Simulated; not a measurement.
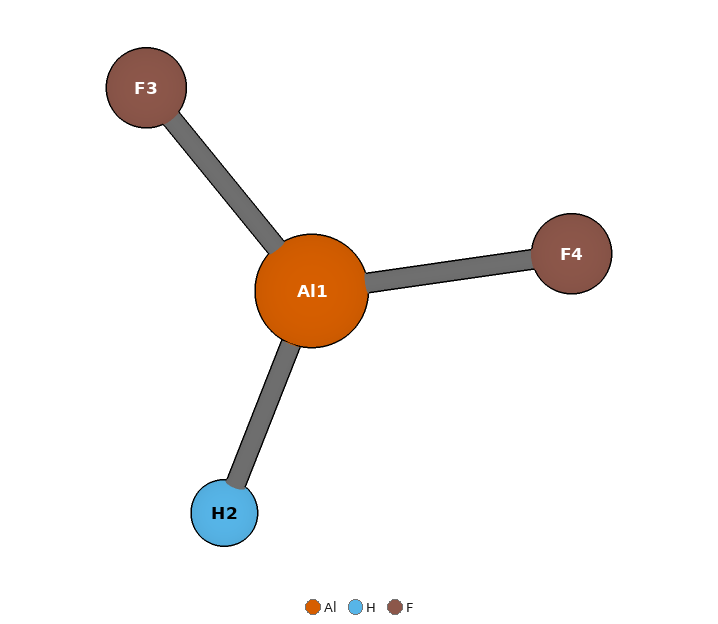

Harmonic vibrations computed with RKS PBE0-D4/def2-TZVP at a stationary point of the same level.

> How many imaginary frequencies does it have?

A minimum: no imaginary frequency, and the lowest mode lies at 261 cm⁻¹.

> List the wavenumbers.

6 modes: 261, 492, 652, 782, 932, 2031 cm⁻¹.

Run time: the PBE0-D4/def2-TZVP vibrational analysis behind this (4 atoms in its input) took 9.5 s of wall time on 2 threads of Intel Xeon 6975P-C. The host was shared, so the time is rough. The program was a development build.
